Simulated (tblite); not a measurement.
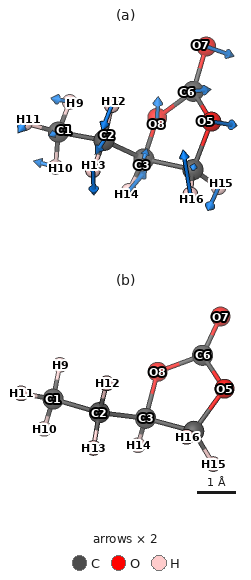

The structure of C5H8O3 before (top) and after (bottom) a relaxation, at one scale. The blue arrows give the displacements, 2 times their true length.

A ball-and-stick model, seen at a tilt.

Computed with tblite 0.8.0, GFN2-xTB geometry optimisation, gas phase. 

Summarise the run.

Answer. After 78 geometry steps the energy has fallen by 92.1 kJ/mol. An H atom moves most after the best rigid fit: 0.67 Å. By element the largest moves are H 0.67 Å, O 0.51 Å, C 0.29 Å. Near-neighbour distances that change, for instance: C–O 1.267 → 1.185 Å, C–O 1.412 → 1.340 Å, C–O 1.391 → 1.346 Å, C–H 1.137 → 1.094 Å. Among the angles between lasting bonds that change: C–C–C 103.6° → 111.3°, C–C–H 115.7° → 108.6°, C–O–C 104.1° → 111.0°. Among other motions, torsion angles change about C–C by about 45°, C–O by about 30°, C–O by about 30°.
